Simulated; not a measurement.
# Ca on Cu(110): the work function

The potential energy of an electron, averaged over planes parallel to the surface, for a clean slab of Cu(110) and one with Ca on its upper face (PBE). Zero is each slab's Fermi level.

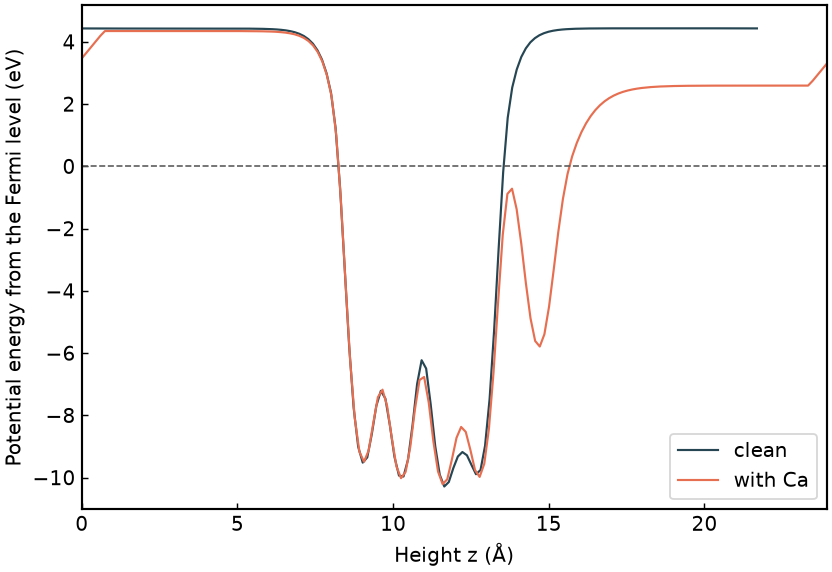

There is one Ca atom to 18.4 Å² of surface. Ca lowers the work function of the covered face from 4.43 to 2.59 eV; the bare lower face of the same slab stays at 4.35 eV. A drop means that the layer carries a dipole with its positive end outwards, of 0.19 e Å for each adsorbate. The slopes at the cell's edges are the counter-step of the dipole correction.

Values given without a source come from calculations.

Run times and hardware (PBE, cutoff 420 eV), all on 4 threads of Arm Neoverse V1, shared host:

| run | formula | atoms | k-mesh | wall time |
| --- | --- | --- | --- | --- |
| relaxation of atoms | Cu | 4 | 12×12×1 | 39 s |
| relaxation of atoms and DOS | CaCu8 | 18 | 6×6×1 | 11 min |
